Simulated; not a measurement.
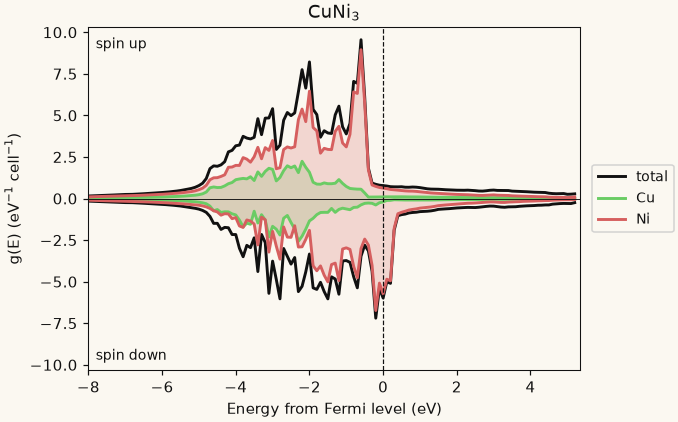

Density of states. Energies are counted from the Fermi level. The partial curves are projected on Löwdin-orthogonalised atomic shells; they sum to less than the total at higher energies, where shells without a projector contribute. Spin-down states are drawn negative.

Input of the run:

```
crystal:
  lattice:
    - [2.496375229, 0.0, 0.0]
    - [-1.2481876145, 2.1619243657, 0.0]
    - [0.0, 0.0, 8.2635900416]
  atoms:
    - { symbol: Cu, position: [0.3333333333, 0.6666666667, 0.5] }
    - { symbol: Ni, position: [0.3333333333, 0.6666666667, 0.0], spin: 0.76 }
    - { symbol: Ni, position: [0.6666666667, 0.3333333333, 0.2454975931], spin: 0.58 }
    - { symbol: Ni, position: [0.6666666667, 0.3333333333, 0.7545024069], spin: 0.58 }
basis:
  ecutwfc: 420
kpoints:
  mp_grid: { grid: [24, 24, 6] }
  band_path:
    path:
      - [[0.0, 0.0, 0.0], [0.5, 0.0, 0.0], [0.33333333, 0.33333333, 0.0], [0.0, 0.0, 0.0], [0.0, 0.0, 0.5], [0.5, 0.0, 0.5], [0.33333333, 0.33333333, 0.5], [0.0, 0.0, 0.5]]
      - [[0.5, 0.0, 0.5], [0.5, 0.0, 0.0]]
      - [[0.33333333, 0.33333333, 0.5], [0.33333333, 0.33333333, 0.0]]
    npoints: 14
hamiltonian:
  xc: pbe
scf:
  occupations: { method: gaussian, width: 0.1 }
  n_extra_bands: 10
output:
  forces: true
  stress: true
  eigenvalues: true
  populations: true
  dos: { projected: true, de: 0.02, nscf_kmesh: { grid: [29, 29, 8] } }
  bader: true
  write_density: true
  write_potential: true
  elf: true
  volumetric_format: npy
magnetization:
  spin_polarized: true
checkpoint:
  read: start.run
  write: ck
  compress: false
  write_wavefunctions: false
  write_every: 100000
```

Launched with:
```bash
dft run input.yaml --threads 1 --pin off --max-ram 2560MiB --backend cpu --events-out ev --progress --plain --runs-dir out
```

Q: What is the density of states at the Fermi level?

A: It is a metal. The density of states at the Fermi level isn't well fixed here: it changes fast, and within 0.3 eV it runs from 2.6 to 8 per eV and cell.

Q: What do the unequal spin channels mean for the moment?

A: The two spin channels differ: the cell has a net moment of 1.6 μB, with spin up in the majority.

The structure is an invented one, so it need not be a known or stable phase.

Cost: the calculation behind this (4 atoms in its input, 2 SCF iterations) needed 9 min of wall time on one thread of Arm Neoverse N1, with a peak memory of 0.94 GiB. The host was shared, and the program was a development build.
